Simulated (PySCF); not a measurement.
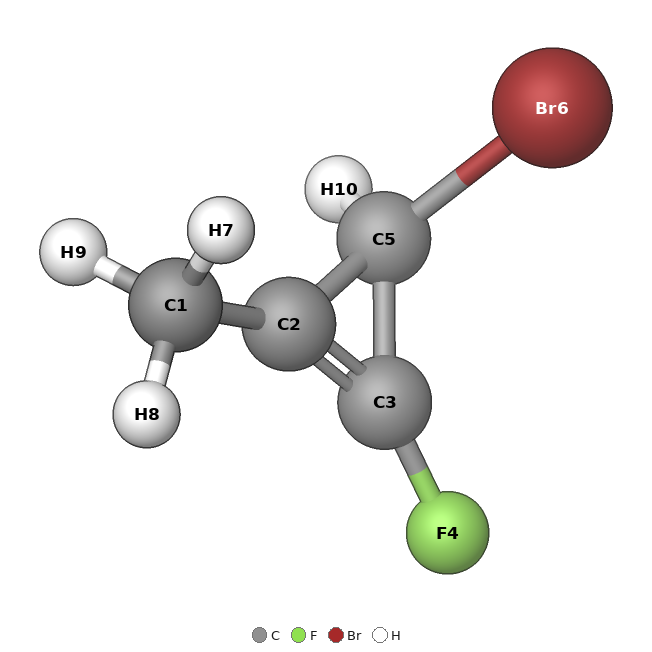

The computed structure is the end point of a GFN2-xTB optimisation. No frequency run is at hand to confirm it as a minimum. Level of theory: B3LYP/pcJ-1 (pcSseg-1 on Br) indirect spin-spin coupling, non-relativistic, gas phase (PySCF 2.14.0). Isotopes: 13C, 19F, 1H.

Give the spin–spin coupling constants of these pairs, with the number of bonds between them: C3/F4, C2/F4, F4/C5, C1/F4, F4/H10.

| pair | bonds apart | J (Hz) |
| --- | --- | --- |
| C3, F4 | 1 | −522.9 |
| C2, F4 | 2 | −33.5 |
| F4, C5 | 2 | 10.7 |
| C1, F4 | 3 | −1.7 |
| F4, H10 | 3 | −4.2 |

Density functionals are unreliable for couplings to fluorine, so those rows may be far off.

The geometry is semi-empirical. Around Br such bond lengths and angles can be off by a tenth of an ångström or more and by several degrees, and values that hang on the shape move with them.

Cost: the PySCF run behind this (10 atoms in its input) took 55 s on one thread (processor not recorded).
